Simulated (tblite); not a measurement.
## Molecular dynamics of C$_{5}$H$_{4}$O$_{2}$ (part 1 of 2)

System: C$_{5}$H$_{4}$O$_{2}$ (3-furaldehyde), SMILES O=Cc1ccoc1.
Method: GFN2-xTB Langevin dynamics, gas phase (tblite 0.8.0).

Some settings of this run were made unusual or wrong on purpose.

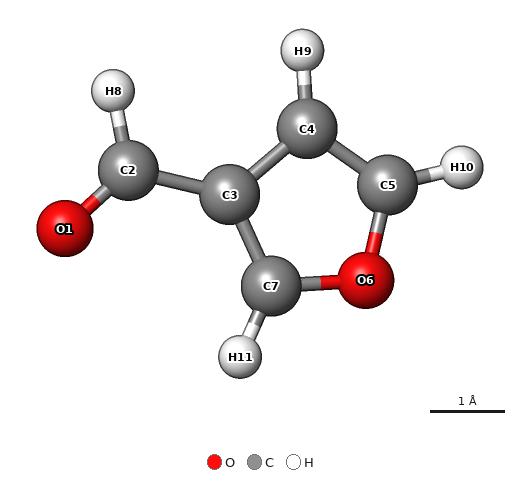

**Figure 1.** The starting structure (ball-and-stick view, seen at a tilt; atoms are numbered from 1 in the order of the input). Bond lengths as drawn: C–C 1.36 to 1.45 Å, C–H 1.07 to 1.11 Å and C–O 1.20 to 1.35 Å.

## Input file
```
{"job": {"dt": 1.5, "steps": 8000, "equilibration": 400, "friction": 0.005, "h_mass": 4.0, "temperature": 400, "xc": "GFN2-xTB", "basis": "xTB", "kind": "md"}, "charge": 0, "multiplicity": 1}
O      2.713383    -0.684617    -0.106368
C      1.872036     0.123075     0.196103
C      0.440821    -0.041848     0.006517
C     -0.593032     0.882278     0.345974
C     -1.755999     0.287214    -0.018950
O     -1.522350    -0.927248    -0.555135
C     -0.208349    -1.124850    -0.540627
H      2.145021     1.091029     0.660925
H     -0.468391     1.845506     0.795352
H     -2.777181     0.606303     0.044552
H      0.175738    -2.046161    -0.932199
```

The first line tells a small driver script what to run in tblite; the rest is the geometry in Å.

Launched with:
```bash
OMP_NUM_THREADS=1 python <driver script> task.json out
```

## Log
```
t/fs     T/K   E - E0/eV
     0.0    414.5     0.0000
   525.0    252.7     0.5610
  1050.0    458.2     0.5635
  1575.0    321.8     0.3752
  2100.0    333.4     0.3656
  2625.0    227.7     0.6310
  3150.0    419.1     0.5720
  3675.0    410.7     0.4919
  4200.0    444.4     0.4568
  4725.0    339.4     0.4472
  5250.0    325.2     0.5250
  5775.0    251.2     0.4769
  6300.0    361.8     0.3712
  6825.0    306.8     0.2411
  7350.0    339.7     0.3889
  7875.0    413.9     0.3193
  8400.0    287.5     0.3190
  8925.0    248.2     0.3804
  9450.0    365.6     0.2878
  9975.0    475.5     0.3558
 10500.0    409.4     0.7286
 11025.0    381.8     0.5879
 11550.0    332.0     0.4127
 12075.0    360.6     0.4031
 12600.0    353.9     0.5687
```

## Trajectory as extended XYZ (Å, eV, eV/Å), 25 frames, from step=0 to step=8400
```
11
Properties=species:S:1:pos:R:3:forces:R:3 step=0 time_fs=0.0 energy=-567.00031 temperature=414.5
O     2.7134   -0.6846   -0.1064    0.0020  -0.0010   0.0000
C     1.8720    0.1231    0.1961   -0.0010   0.0010   0.0010
C     0.4408   -0.0418    0.0065    0.0000   0.0000  -0.0030
C    -0.5930    0.8823    0.3460    0.0010  -0.0010  -0.0010
C    -1.7560    0.2872   -0.0190   -0.0010   0.0000  -0.0010
O    -1.5223   -0.9272   -0.5551    0.0010  -0.0010  -0.0030
C    -0.2083   -1.1249   -0.5406    0.0000   0.0000   0.0000
H     2.1450    1.0910    0.6609    0.0010   0.0000   0.0000
H    -0.4684    1.8455    0.7954    0.0010   0.0000   0.0020
H    -2.7772    0.6063    0.0446   -0.0030   0.0000   0.0010
H     0.1757   -2.0462   -0.9322   -0.0010   0.0000   0.0030
11
Properties=species:S:1:pos:R:3:forces:R:3 step=350 time_fs=525.0 energy=-566.43928 temperature=252.7
O     2.9374    0.0900   -0.7647    2.7260  -0.5120  -0.9200
C     2.0226    0.4271   -0.1205   -3.0680   1.7820   1.3700
C     0.6687   -0.0691   -0.3439    1.4430  -0.7450  -0.9310
C    -0.4943    0.3391    0.2889   -0.8770   0.3100   0.7770
C    -1.5286   -0.2137   -0.3712    1.4860  -1.4650  -1.1760
O    -1.0395   -1.0374   -1.3641    0.4660   1.1180   0.0340
C     0.2982   -0.8868   -1.3867   -2.0480   0.6110   1.8150
H     1.9465    1.3408    0.6031    0.8090  -1.0320  -0.5340
H    -0.4643    0.8469    1.2112   -0.3830   0.7270   0.4370
H    -2.5471   -0.1606   -0.4797   -1.9040   0.3040   0.6460
H     0.7881   -1.4061   -2.1095    1.3500  -1.0980  -1.5200
11
Properties=species:S:1:pos:R:3:forces:R:3 step=700 time_fs=1050.0 energy=-566.43678 temperature=458.2
O     4.0924    0.8295   -0.7804    1.0540   0.0530  -0.2720
C     2.9715    0.8374   -0.3661    0.3580   0.2340   0.2180
C     1.9301   -0.0014   -0.8964   -1.3980  -0.5390  -0.2840
C     0.5296    0.3055   -1.0517    0.3910  -1.5410   0.1410
C    -0.1050   -0.8696   -1.3318    0.5470   0.1790   0.2360
O     0.8015   -1.8744   -1.3802   -0.4660   0.3740  -0.3160
C     2.0310   -1.3501   -1.1855   -3.9840   2.8550   0.3580
H     2.7389    1.4565    0.5250   -0.4600   0.0280  -0.1670
H    -0.0208    1.1867   -1.0215   -0.1210   1.3480   0.2940
H    -1.1747   -1.0267   -1.4074    0.5360  -0.3470  -0.2040
H     2.7099   -2.0539   -1.2360    3.5450  -2.6440  -0.0050
11
Properties=species:S:1:pos:R:3:forces:R:3 step=1050 time_fs=1575.0 energy=-566.62508 temperature=321.8
O     3.0109    1.7722   -1.3477    0.0640   0.3200  -0.3390
C     2.2834    1.1052   -2.0422   -0.4250   0.3970   0.3300
C     2.1419   -0.3197   -1.8620    1.1350   1.9870  -0.5690
C     1.1642   -1.1756   -2.3290   -0.2740  -0.8500   0.6160
C     1.5595   -2.3789   -1.8401   -0.2380   0.2810  -0.5350
O     2.7572   -2.3052   -1.2642   -0.3170  -2.5440   0.6900
C     3.1002   -1.0797   -1.2454    0.1950   1.8020  -0.3930
H     1.5935    1.5509   -2.8009    0.3090  -0.0150   0.1530
H     0.2926   -0.9293   -2.8508   -0.8020   0.1400  -0.4040
H     1.0202   -3.2551   -1.7767   -0.5740  -1.6700  -0.1450
H     4.0481   -0.7604   -0.9404    0.9260   0.1520   0.5960
11
Properties=species:S:1:pos:R:3:forces:R:3 step=1400 time_fs=2100.0 energy=-566.63476 temperature=333.4
O     1.8361    1.0950   -1.6995   -0.0530   0.5780   0.2350
C     1.2188    0.4321   -2.4896   -0.3180   0.1520  -0.3980
C     1.5721   -0.9344   -2.7787    1.5140   0.0710   1.2650
C     1.0294   -1.8362   -3.6894    1.0360  -0.6770   1.4230
C     1.6029   -3.0297   -3.4583    0.8280  -0.7060   0.3170
O     2.5399   -2.8927   -2.4745    0.3060  -0.9630  -0.1420
C     2.5667   -1.6466   -2.0648   -1.9420   1.0570  -1.4310
H     0.3113    0.8312   -3.0372    0.5350  -0.2080   0.2960
H     0.3977   -1.5539   -4.4037   -2.4780   0.6180  -2.4360
H     1.4657   -4.0077   -3.9136    0.1810   0.4680   0.3130
H     3.2535   -1.1892   -1.4039    0.3910  -0.3900   0.5580
11
Properties=species:S:1:pos:R:3:forces:R:3 step=1750 time_fs=2625.0 energy=-566.36928 temperature=227.7
O     2.6621    0.3448   -0.8914    0.2270   0.4590  -0.0440
C     2.3762   -0.1909   -1.9251   -0.3450  -2.3120   0.6970
C     2.0914   -1.6725   -2.0071    0.9970   1.2120   0.7710
C     1.3551   -2.2731   -3.0574   -0.7870   2.9730  -2.7970
C     1.1280   -3.5493   -2.7508    0.5860  -0.8100   1.7230
O     1.7640   -3.7793   -1.5339   -0.0890  -0.5840  -0.0950
C     2.3798   -2.6628   -1.0666   -2.8890   0.1020  -4.3350
H     2.2057    0.2995   -2.8697    0.0050   0.5830  -0.5080
H     1.0375   -1.6114   -4.0085    0.5710  -1.8970   2.2390
H     0.5306   -4.3553   -3.1678    0.5080   0.3730   0.2040
H     2.8859   -2.6831   -0.1942    1.2150  -0.0990   2.1450
11
Properties=species:S:1:pos:R:3:forces:R:3 step=2100 time_fs=3150.0 energy=-566.42834 temperature=419.1
O     3.6172   -0.6605   -0.6110    0.1090   0.4340   0.6640
C     3.0427   -0.9613   -1.6281    1.8550   1.0950   0.5130
C     2.4723   -2.2353   -1.8092   -0.9310   0.7080  -1.8240
C     2.0297   -2.8417   -3.0330    1.7290   1.3380  -0.0660
C     1.2277   -3.8183   -2.6553   -0.8850  -2.6540  -0.3190
O     1.0899   -3.8511   -1.3171   -0.4820  -0.1430   0.2730
C     1.7969   -2.8302   -0.8216   -0.6320  -1.9870  -1.5880
H     3.0493   -0.2321   -2.4400   -0.3350   0.0240  -0.6140
H     2.4885   -2.5601   -3.9499   -0.3370  -0.1220  -0.5070
H     0.8526   -4.6939   -3.2157   -0.0710   0.9180   0.5000
H     1.8760   -2.7198    0.1730   -0.0200   0.3870   2.9690
11
Properties=species:S:1:pos:R:3:forces:R:3 step=2450 time_fs=3675.0 energy=-566.50842 temperature=410.7
O     3.0632    0.0159   -0.2924    0.7100   0.4740   0.1630
C     2.9884   -0.1825   -1.4808   -0.0430   1.7800   0.6020
C     2.1469   -1.1660   -2.0137   -0.7530  -1.7900  -2.4100
C     2.2316   -1.5146   -3.4192    0.7910   0.9110  -0.6880
C     1.5808   -2.6884   -3.5507   -1.0990  -0.9270   0.0280
O     1.0294   -3.0880   -2.3271    0.3260   0.5070  -1.5580
C     1.3387   -2.1537   -1.4670    1.4950   0.8500   0.9760
H     3.4892    0.4776   -2.2844   -0.1720  -0.6680   0.9960
H     2.7921   -0.8805   -4.1951   -1.0730  -1.3750   1.2980
H     1.3217   -3.3305   -4.4081    0.3370   0.5500   0.7390
H     1.2105   -2.2459   -0.4019   -0.5190  -0.3110  -0.1460
11
Properties=species:S:1:pos:R:3:forces:R:3 step=2800 time_fs=4200.0 energy=-566.54349 temperature=444.4
O     2.6611    0.6534   -2.9123    0.4120   0.5550  -0.0620
C     2.5547   -0.5201   -2.7281   -0.3810  -1.7500   0.3240
C     1.2668   -1.2376   -2.7399   -0.7660   1.6590  -0.3220
C     0.9072   -2.6044   -2.5420    0.7940   2.0950  -0.3690
C    -0.4290   -2.6192   -2.7051    0.8980  -2.8490  -0.2510
O    -0.9226   -1.4912   -3.0657   -0.9200   2.6010   0.0170
C     0.0643   -0.5593   -3.0474    0.3150  -1.2230   0.7390
H     3.4160   -1.2329   -2.5280   -0.2640   0.6910  -0.1260
H     1.6179   -3.3452   -2.3965    0.5700  -1.1300   0.4310
H    -0.9271   -3.5568   -2.7663   -1.0330  -0.0400   0.0590
H    -0.2361    0.4874   -3.0217    0.3750  -0.6100  -0.4400
11
Properties=species:S:1:pos:R:3:forces:R:3 step=3150 time_fs=4725.0 energy=-566.55311 temperature=339.4
O     2.5600   -1.2630   -3.5846    0.5010   0.3230   0.3240
C     1.6133   -1.3156   -2.8503   -1.5080  -1.4140  -1.3030
C     0.3382   -1.9582   -3.2449    0.9410   0.6200  -0.9960
C    -0.8886   -2.0245   -2.5579   -1.3380  -0.6480   1.7050
C    -1.8177   -2.5325   -3.4263    3.2820   1.0990  -0.6380
O    -1.2334   -2.6387   -4.6388    0.5580  -0.4330  -0.9450
C     0.0820   -2.3337   -4.5612   -1.1260   0.4660   0.6010
H     1.4714   -0.9358   -1.8747    0.7100   0.8970   1.4180
H    -1.1591   -1.8617   -1.4876    0.7540  -0.0010  -1.1550
H    -2.8225   -2.6750   -3.4271   -2.2580  -0.4460   0.3070
H     0.6881   -2.1989   -5.4640   -0.5160  -0.4630   0.6810
11
Properties=species:S:1:pos:R:3:forces:R:3 step=3500 time_fs=5250.0 energy=-566.47527 temperature=325.2
O     1.0219   -1.9918   -6.2911   -0.5010  -0.0040   0.9920
C     0.6941   -1.8208   -5.1385    0.5750  -0.2750   0.2530
C    -0.4861   -2.3833   -4.4256   -0.2330   0.1570  -0.8130
C    -1.2531   -1.5952   -3.4998   -0.8540  -2.4210  -0.6280
C    -2.3492   -2.3510   -3.2024   -1.3040  -0.6730  -0.3810
O    -2.4105   -3.5719   -3.9235    2.7590   3.2610   0.7030
C    -1.2360   -3.5111   -4.6499   -1.2290  -0.9010   0.3540
H     1.3454   -1.1754   -4.4441   -0.7040  -0.4090  -0.5920
H    -1.0136   -0.6186   -3.2729    0.2110   1.3460   0.8010
H    -3.2437   -2.1181   -2.6024    0.8090  -0.2480  -0.4090
H    -1.1142   -4.4226   -5.2029    0.4700   0.1670  -0.2820
11
Properties=species:S:1:pos:R:3:forces:R:3 step=3850 time_fs=5775.0 energy=-566.52344 temperature=251.2
O     0.4780   -2.9775   -6.5255    0.5160  -0.2750  -1.7050
C     0.3302   -2.9807   -5.3497   -0.3570   1.0340   1.3430
C    -0.8385   -3.3822   -4.6346   -1.3500  -0.9930   3.5150
C    -0.9349   -3.2395   -3.1145   -0.4360   0.5080  -2.2120
C    -2.2071   -3.6229   -2.8259    0.5520   0.2440   0.4530
O    -2.8592   -4.0355   -3.9070   -0.2990  -0.9170  -1.4820
C    -2.0537   -3.9679   -4.9830    1.2250   0.4500  -0.3210
H     0.9998   -2.4366   -4.6426    0.4330  -0.2720  -0.2840
H    -0.2271   -2.7355   -2.4645   -0.2390  -0.4660  -0.3640
H    -2.7884   -3.7030   -1.9112    0.4110   0.1570  -0.2380
H    -2.2532   -4.3787   -5.9980   -0.4580   0.5310   1.2940
11
Properties=species:S:1:pos:R:3:forces:R:3 step=4200 time_fs=6300.0 energy=-566.62914 temperature=361.8
O     1.8955   -3.9186   -6.3192    0.0660   0.4360   1.2630
C     1.3894   -3.5776   -5.2631    0.7040   0.3080  -0.7910
C     0.0217   -3.8487   -4.9381   -0.6880  -0.2220  -0.4010
C    -0.6974   -3.3001   -3.8614    2.3640   1.8690   2.9130
C    -1.9875   -3.5521   -3.9558   -1.4200  -1.4570  -0.4840
O    -2.1239   -4.3321   -5.0382   -0.8590  -0.8450  -1.8510
C    -0.9486   -4.4887   -5.6834   -0.5300   0.1630   1.0260
H     1.8757   -2.8974   -4.4781   -0.0050  -0.7420  -0.8570
H    -0.2540   -2.8132   -2.9859   -0.0430   0.0400  -0.6700
H    -2.8842   -3.4613   -3.3497    0.5480   0.2630  -0.2250
H    -0.8932   -5.1159   -6.5537   -0.1370   0.1870   0.0760
11
Properties=species:S:1:pos:R:3:forces:R:3 step=4550 time_fs=6825.0 energy=-566.75926 temperature=306.8
O     2.3522   -3.0022   -5.2538    1.0880   0.3000  -0.2920
C     1.3176   -2.7298   -4.7400   -2.0090  -0.1640   0.9000
C     0.0991   -3.5585   -4.8984    0.9230   1.4010   0.4350
C    -1.1483   -3.4002   -4.2587   -0.6430   0.4640   1.0460
C    -1.9175   -4.4487   -4.6332   -0.6780  -0.0540   0.1760
O    -1.2115   -5.2537   -5.4413   -0.4570   0.1160  -0.7270
C    -0.0280   -4.6731   -5.6446   -0.6900  -0.9940  -0.1880
H     1.1166   -1.8861   -3.9969    0.5710  -0.4170  -0.6860
H    -1.4326   -2.6591   -3.5302    0.1120   0.0460  -0.2600
H    -2.9852   -4.6411   -4.4799    0.8460  -0.1480   0.0630
H     0.5348   -5.0762   -6.4278    0.9370  -0.5490  -0.4680
```

Run time: the tblite run behind this (11 atoms in its input) took 37 s of wall time on one thread of Arm Neoverse V1, with a peak memory of 0.44 GiB. The host was shared with other jobs, which can slow a run.
